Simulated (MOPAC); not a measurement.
## C₃H₃GaO: property calculation

C₃H₃GaO, SMILES C#C[C](=O)[GaH2], computed with PM6-DH2, closed shell, dispersion DH2, COSMO solvent ethanol (MOPAC 23.2.5).

The geometry comes from this level: GFN2-xTB.

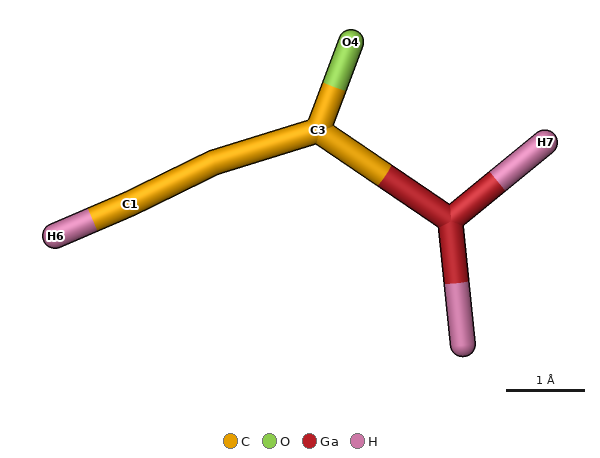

*The input geometry (stick view, seen on its broad side; atoms are numbered from 1 in the order of the input). Sticks mark near contacts.*

Bond lengths as drawn: C–C 1.21 to 1.41 Å, C–Ga 2.08 Å, C–H 1.05 Å, C–O 1.22 Å and Ga–H 1.58 to 1.62 Å.

Input (input.mop):
```
CHARGE=0 LOCALIZE 1SCF SINGLET MULLIK BONDS PRTINT EPS=24.9 PM6-DH2 THREADS=1 AUX(PRECISION=6)


C -0.559790 1 -0.804110 1 2.208210 1
C 0.007360 1 -0.184930 1 1.340950 1
C 0.528170 1 0.440250 1 0.189590 1
O 1.432560 1 1.254710 1 0.132310 1
Ga -0.053940 1 0.200340 1 -1.788670 1
H -1.025800 1 -1.317220 1 2.998370 1
H 0.862580 1 1.163120 1 -2.644050 1
H -1.191150 1 -0.752170 1 -2.436710 1
```

Machine: 1 thread of Arm Neoverse N1, 98 GiB of memory available, shared host.

Launched with:
```bash
mopac input.mop
```

Log:
```
MOPAC v23.2.5
PM6-DH2 CALCULATION RESULTS

 *  PM6-DH2    - CORRECT DISPERSION AND HYDROGEN BOND TERMS USING PM6-DH2
 *  SINGLET    - SPIN STATE DEFINED AS A SINGLET
 *
 *
 *
 *                 CHARGE ON SYSTEM = 0
 *
 *
 *
 *  EPS=24.9   - USE COSMO IMPLICIT SOLVATION MODEL
 *  1SCF       - DO 1 SCF AND THEN STOP
 *  THREADS=1  - MULTI-THREADING NOT USED
 *  PRTINT     - INTERATOMIC DISTANCES TO BE PRINTED
 *  AUX        - OUTPUT AUXILIARY INFORMATION
 *  BONDS      - FINAL BOND-ORDER MATRIX TO BE PRINTED
 *  LOCALIZE   - LOCALIZED ORBITALS TO BE PRINTED
 *  MULLIK     - THE MULLIKEN ANALYSIS TO BE PERFORMED
CHARGE=0 LOCALIZE 1SCF SINGLET MULLIK BONDS PRTINT EPS=24.9 PM6-DH2 THREADS=1 AUX(PRECISION=6)

   ATOM   CHEMICAL          X               Y               Z
  NUMBER   SYMBOL      (ANGSTROMS)     (ANGSTROMS)     (ANGSTROMS)

     1       C         -0.55979000  *  -0.80411000  *   2.20821000  *
     2       C          0.00736000  *  -0.18493000  *   1.34095000  *
     3       C          0.52817000  *   0.44025000  *   0.18959000  *
     4       O          1.43256000  *   1.25471000  *   0.13231000  *
     5      Ga         -0.05394000  *   0.20034000  *  -1.78867000  *
     6       H         -1.02580000  *  -1.31722000  *   2.99837000  *
     7       H          0.86258000  *   1.16312000  *  -2.64405000  *
     8       H         -1.19115000  *  -0.75217000  *  -2.43671000  *

          CARTESIAN COORDINATES

    NO.       ATOM           X           Y           Z

     1         C         -0.5598     -0.8041      2.2082
     2         C          0.0074     -0.1849      1.3410
     3         C          0.5282      0.4402      0.1896
     4         O          1.4326      1.2547      0.1323
     5        Ga         -0.0539      0.2003     -1.7887
     6         H         -1.0258     -1.3172      2.9984
     7         H          0.8626      1.1631     -2.6441
     8         H         -1.1911     -0.7522     -2.4367

           Empirical Formula: C3 H3 O Ga  =     8 atoms

      MOLECULAR POINT GROUP   :   Cs

 SINGLET STATE CALCULATION

      RHF CALCULATION, NO. OF DOUBLY OCCUPIED LEVELS = 12

            INTERATOMIC DISTANCES

                  C  1       C  2       C  3       O  4      Ga  5       H  6
 ------------------------------------------------------------------------------
     C    1   0.000000
     C    2   1.207138   0.000000
     C    3   2.609007   1.409866   0.000000
     O    4   3.538016   2.358934   1.218420   0.000000
    Ga    5   4.152090   3.153841   2.076035   2.647932   0.000000
     H    6   1.051095   2.257552   3.659613   4.568660   5.115003   0.000000
     H    7   5.425639   4.292885   2.943448   2.835743   1.580705   6.446314
     H    8   4.687920   4.003611   3.357883   4.184649   1.618789   5.466874

                  H  7       H  8
 ------------------------------
     H    7   0.000000
     H    8   2.815872   0.000000

          *********************************************
          *                                           *
          *                 WARNING                   *
          *                                           *
          *********************************************

          Dispersion parameters missing for Gallium

          *********************************************
          *                                           *
          *              END OF WARNING               *
          *                                           *
          *********************************************

 -------------------------------------------------------------------------------
 CHARGE=0 LOCALIZE 1SCF SINGLET MULLIK BONDS PRTINT EPS=24.9 PM6-DH2 THREADS=1 AUX(PRECISION=6)

     1SCF WAS SPECIFIED, SO BFGS WAS NOT USED
     SCF FIELD WAS ACHIEVED

                              PM6-DH2 CALCULATION

          FINAL HEAT OF FORMATION =         42.55605 KCAL/MOL =     178.05451 KJ/MOL
          VAN DER WAALS AREA      =        127.08 SQUARE ANGSTROMS

          DIELECTRIC ENERGY       =         -0.39514 EV
          COSMO AREA              =        127.08 SQUARE ANGSTROMS
          COSMO VOLUME            =        111.33 CUBIC ANGSTROMS

          IONIZATION POTENTIAL    =          9.826543 EV
          HOMO LUMO ENERGIES (EV) =         -9.827 -1.224
          NO. OF FILLED LEVELS    =         12
          MOLECULAR WEIGHT        =        124.7911         POINT GROUP:  Cs

          MOLECULAR DIMENSIONS (Angstroms)

            Atom       Atom       Distance
            H     7    H     6     6.44631
            H     8    O     4     4.12434
            O     4    H     7     0.02783

          SCF CALCULATIONS        =          2

          WALL-CLOCK TIME         =      0.016 SECONDS
          COMPUTATION TIME        =      0.015 SECONDS

   ATOM   CHEMICAL          X               Y               Z
  NUMBER   SYMBOL      (ANGSTROMS)     (ANGSTROMS)     (ANGSTROMS)

     1       C         -0.55979000  *  -0.80411000  *   2.20821000  *
     2       C          0.00736000  *  -0.18493000  *   1.34095000  *
     3       C          0.52817000  *   0.44025000  *   0.18959000  *
     4       O          1.43256000  *   1.25471000  *   0.13231000  *
     5      Ga         -0.05394000  *   0.20034000  *  -1.78867000  *
     6       H         -1.02580000  *  -1.31722000  *   2.99837000  *
     7       H          0.86258000  *   1.16312000  *  -2.64405000  *
     8       H         -1.19115000  *  -0.75217000  *  -2.43671000  *

                             CARTESIAN COORDINATES

   1    C       -0.559790000    -0.804110000     2.208210000
   2    C        0.007360000    -0.184930000     1.340950000
   3    C        0.528170000     0.440250000     0.189590000
   4    O        1.432560000     1.254710000     0.132310000
   5   Ga       -0.053940000     0.200340000    -1.788670000
   6    H       -1.025800000    -1.317220000     2.998370000
   7    H        0.862580000     1.163120000    -2.644050000
   8    H       -1.191150000    -0.752170000    -2.436710000

            INTERATOMIC DISTANCES

                  C  1       C  2       C  3       O  4      Ga  5       H  6
 ------------------------------------------------------------------------------
     C    1   0.000000
     C    2   1.207138   0.000000
     C    3   2.609007   1.409866   0.000000
     O    4   3.538016   2.358934   1.218420   0.000000
    Ga    5   4.152090   3.153841   2.076035   2.647932   0.000000
     H    6   1.051095   2.257552   3.659613   4.568660   5.115003   0.000000
     H    7   5.425639   4.292885   2.943448   2.835743   1.580705   6.446314
     H    8   4.687920   4.003611   3.357883   4.184649   1.618789   5.466874

                  H  7       H  8
 ------------------------------
     H    7   0.000000
     H    8   2.815872   0.000000

           Empirical Formula: C3 H3 O Ga  =     8 atoms

      MOLECULAR POINT GROUP   :   Cs

                  EIGENVALUES
 -32.04842 -27.49138 -23.79416 -19.23033 -17.67116 -15.98183 -15.39041 -14.80882
 -12.46793 -12.05398 -11.78543  -9.82654  -1.22365  -0.22487   0.26298   1.34211
   1.76091   3.22336   3.48252   3.95168   4.43891   5.18827   6.27433

              NET ATOMIC CHARGES AND DIPOLE CONTRIBUTIONS

  ATOM NO.   TYPE          CHARGE      No. of ELECS.   s-Pop       p-Pop
    1          C           0.028379        3.9716     1.17182     2.79980
    2          C          -0.332258        4.3323     1.13745     3.19481
    3          C           0.574405        3.4256     1.13118     2.29441
    4          O          -0.550453        6.5505     1.84946     4.70099
    5         Ga          -0.291723        3.2917     1.39097     1.90076
    6          H           0.217625        0.7824     0.78238
    7          H           0.167001        0.8330     0.83300
    8          H           0.187025        0.8130     0.81298
 DIPOLE           X         Y         Z       TOTAL
 POINT-CHG.    -3.793    -3.318    -0.335     5.050
 HYBRID         0.285     0.179     0.582     0.672
 SUM           -3.508    -3.139     0.247     4.714

          ATOMIC ORBITAL ELECTRON POPULATIONS

     Atom    s        px        py        pz
    1  C   1.17182   0.90647   0.90032   0.99302
    2  C   1.13745   1.07884   1.08016   1.03581
    3  C   1.13118   0.72106   0.68346   0.88989
    4  O   1.84946   1.40046   1.40482   1.89571
    5 Ga   1.39097   0.57359   0.49181   0.83536
    6  H   0.78238
    7  H   0.83300
    8  H   0.81298

          BONDING CONTRIBUTION OF EACH M.O.

  1.3724  1.8433  1.4707  1.4657  1.6499  1.3719  1.6959  1.3701  2.0152  1.8957
  1.8268  1.2793 -0.7253 -1.1009 -2.0340 -2.0981 -1.7655 -1.8444 -2.0447 -1.8736
 -1.8707 -1.9780 -1.9216

            (VALENCIES)   BOND ORDERS

     1  C     (3.911)     2  C 2.869     6  H 0.940     4  O 0.051     3  C 0.025     5 Ga 0.024

     2  C     (3.955)     1  C 2.869     3  C 1.003     4  O 0.049     5 Ga 0.023

     3  C     (3.710)     4  O 1.775     2  C 1.003     5 Ga 0.869     1  C 0.025     8  H 0.016     7  H 0.015

     4  O     (1.957)     3  C 1.775     5 Ga 0.067     1  C 0.051     2  C 0.049     8  H 0.013

     5 Ga     (2.834)     7  H 0.934     8  H 0.915     3  C 0.869     4  O 0.067     1  C 0.024     2  C 0.023

     6  H     (0.953)     1  C 0.940

     7  H     (0.972)     5 Ga 0.934     8  H 0.017     3  C 0.015

     8  H     (0.965)     5 Ga 0.915     7  H 0.017     3  C 0.016     4  O 0.013

          NUMBER OF ITERATIONS =  11
          LOCALIZATION VALUE =   7.015142719

 NUMBER OF CENTERS  LMO ENERGY     COMPOSITION OF ORBITALS
                                   (AS PERCENT OF THE LMO)

  1    1.9436        -26.30647   O  4 59.64   C  3 39.85
  2    2.0108        -24.96645   C  2 50.95   C  1 48.75
  3    1.0161        -22.24445   O  4 99.20
  4    2.0049        -21.74270   C  2 55.67   C  3 43.46
  5    1.9163        -19.57118   C  1 60.90   H  6 38.85
  6    2.0478        -15.97961   C  3 55.40   GA 5 42.58
  7    1.6686        -14.91373   O  4 72.95   C  3 25.89
  8    1.9579        -14.61225   GA 5 58.69   H  7 40.77
  9    1.9269        -14.60406   GA 5 60.45   H  8 39.18
 10    1.1013        -12.72932   O  4 95.25   C  3  2.59   GA 5  1.07
 11    2.0908        -12.53066   C  2 55.28   C  1 41.46   C  3  2.91
 12    2.0220        -12.34952   C  2 52.98   C  1 46.24

                     LOCALIZED ORBITALS

    ROOT NO.    1           2           3           4           5           6

           -26.30647   -24.96645   -22.24445   -21.74270   -19.57118   -15.97961

  S  C   1  -0.01307     0.50303    -0.00449    -0.02691     0.57550     0.01120
 PX  C   1   0.01532     0.22460     0.00279    -0.00223    -0.23424     0.04098
 PY  C   1   0.00952     0.24586     0.00152    -0.00034    -0.25927     0.03104
 PZ  C   1   0.03081    -0.35154     0.00787    -0.01056     0.39463     0.03591

  S  C   2   0.02295     0.53243     0.03067     0.52499    -0.03136    -0.03041
 PX  C   2  -0.01282    -0.21827     0.00502     0.22554    -0.00385    -0.03999
 PY  C   2  -0.00845    -0.24046     0.00860     0.25585    -0.00524    -0.03098
 PZ  C   2  -0.02198     0.34728    -0.03051    -0.40588     0.01378    -0.03108

  S  C   3  -0.36620    -0.02993    -0.04595     0.41655     0.02397     0.50318
 PX  C   3  -0.38522    -0.00038     0.02656    -0.16617    -0.00760    -0.23479
 PY  C   3  -0.34003     0.00066     0.02480    -0.20978    -0.00988    -0.14235
 PZ  C   3  -0.02032    -0.00415    -0.00789     0.43527     0.02077    -0.47483

  S  O   4  -0.32304     0.00437     0.90556    -0.00363    -0.00052    -0.00658
 PX  O   4   0.51628    -0.00844     0.30471     0.01208     0.00225     0.00437
 PY  O   4   0.47026    -0.00774     0.27779     0.01160     0.00232     0.00509
 PZ  O   4  -0.06574     0.00043    -0.04426    -0.00575    -0.00171    -0.00834

  S Ga   5   0.02481     0.00992     0.02074    -0.04474    -0.00482     0.34167
 PX Ga   5  -0.00447     0.00260     0.00946    -0.01251    -0.00115     0.09477
 PY Ga   5  -0.00718    -0.00014     0.00235    -0.00331    -0.00005     0.00757
 PZ Ga   5   0.02803     0.01803     0.04263    -0.05569    -0.00716     0.54770

  S  H   6   0.00502    -0.03779     0.00511     0.03229     0.62329    -0.00510

  S  H   7  -0.00044    -0.00188    -0.00738     0.02753     0.00250    -0.06978

  S  H   8  -0.03005    -0.00408    -0.00242     0.02234     0.00266    -0.08149

    ROOT NO.    7           8           9          10          11          12

           -14.91373   -14.61225   -14.60406   -12.72932   -12.53066   -12.34952

  S  C   1   0.00002    -0.00084    -0.00104     0.00868    -0.00067    -0.02360
 PX  C   1   0.04909    -0.00747    -0.00106     0.00029    -0.42380     0.40487
 PY  C   1  -0.05566    -0.00562    -0.00065     0.00075     0.48044     0.29577
 PZ  C   1  -0.00736    -0.00785    -0.00074    -0.00614     0.06450     0.45877

  S  C   2  -0.00001     0.00991     0.00532    -0.06716    -0.00068     0.04026
 PX  C   2  -0.00719     0.01055     0.00325    -0.02591    -0.49047     0.44463
 PY  C   2   0.00815     0.00945     0.00313    -0.02888     0.55353     0.32905
 PZ  C   2   0.00114    -0.00072    -0.00219     0.04433     0.07614     0.47140

  S  C   3   0.00021    -0.01635    -0.02653     0.01484     0.00022    -0.00381
 PX  C   3  -0.33655     0.02027    -0.00162     0.00086    -0.11293     0.04689
 PY  C   3   0.37792     0.01879    -0.00298    -0.02188     0.12664     0.03772
 PZ  C   3   0.05350     0.00038     0.00551     0.15865     0.01801     0.02667

  S  O   4   0.00033    -0.00361     0.00290     0.00711    -0.00002    -0.01376
 PX  O   4  -0.56553     0.00536    -0.00494     0.13771     0.03747     0.01847
 PY  O   4   0.63368     0.00462    -0.00487    -0.01482    -0.04200     0.01737
 PZ  O   4   0.09026    -0.00064     0.00499     0.96604    -0.00598    -0.00548

  S Ga   5   0.00007     0.51670     0.55132     0.06264    -0.00001     0.02677
 PX Ga   5  -0.05131     0.34062    -0.39829    -0.00425    -0.01234     0.00883
 PY Ga   5   0.05612     0.35274    -0.34328    -0.01332     0.01349     0.00224
 PZ Ga   5   0.00817    -0.28193    -0.15522     0.08083     0.00192     0.03796

  S  H   6  -0.00004     0.00150     0.00120    -0.01078     0.00030     0.00466

  S  H   7  -0.00026     0.63855    -0.05290    -0.00764    -0.00010    -0.01420

  S  H   8   0.00030    -0.06153     0.62594    -0.05237     0.00011    -0.00938

          BONDING CONTRIBUTION OF EACH M.O.

  1.9156  1.9938  0.0469  1.9001  1.8969  1.8921  1.5537  1.8988  1.8535  0.2812
  2.0379  1.9864 -0.7253 -1.1009 -2.0340 -2.0981 -1.7655 -1.8444 -2.0447 -1.8736
 -1.8707 -1.9780 -1.9216

           MULLIKEN POPULATION ANALYSIS

        MULLIKEN POPULATIONS AND CHARGES

      NO.  ATOM   POPULATION      CHARGE
        1    C     4.001597     -0.001597
        2    C     4.375712     -0.375712
        3    C     3.414837      0.585163
        4    O     6.578824     -0.578824
        5   Ga     3.323441     -0.323441
        6    H     0.724322      0.275678
        7    H     0.799942      0.200058
        8    H     0.781326      0.218674

 *                    *
 * JOB ENDED NORMALLY *
 *                    *

 TOTAL JOB TIME:             0.02 SECONDS

 == MOPAC DONE ==
```

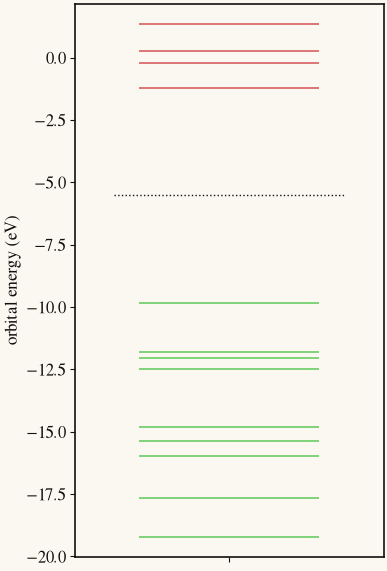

*Orbital energies near the frontier; the dotted line parts filled from empty levels, and levels within 0.02 eV of each other stand side by side.*

Highest filled −9.83 eV, lowest empty −1.22 eV, 8.61 eV apart.

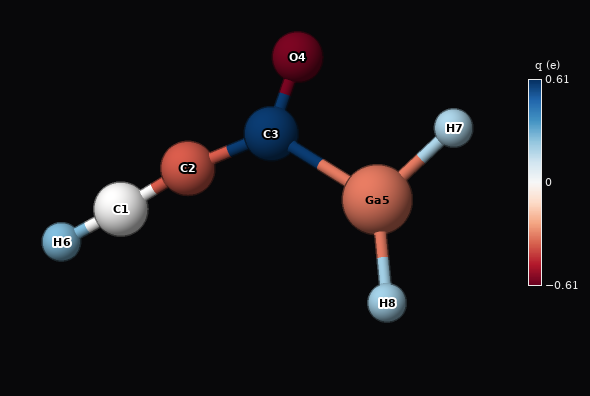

*Mulliken charges, as the colour of each atom (ball-and-stick view, seen at a tilt; atoms are numbered from 1 in the order of the input).*

By element: C −0.38 to +0.59, O −0.58, Ga −0.32 and H +0.20 to +0.28 e.

Summary:

```csv
quantity,value
outcome,converged
heat of formation,42.56 kcal/mol
basis functions,23
HOMO,−9.83 eV
LUMO,−1.22 eV
dipole moment,4.71 D
peak memory,0.073 GiB
```

Remarks:

MOPAC's energies along a path are heats of formation.
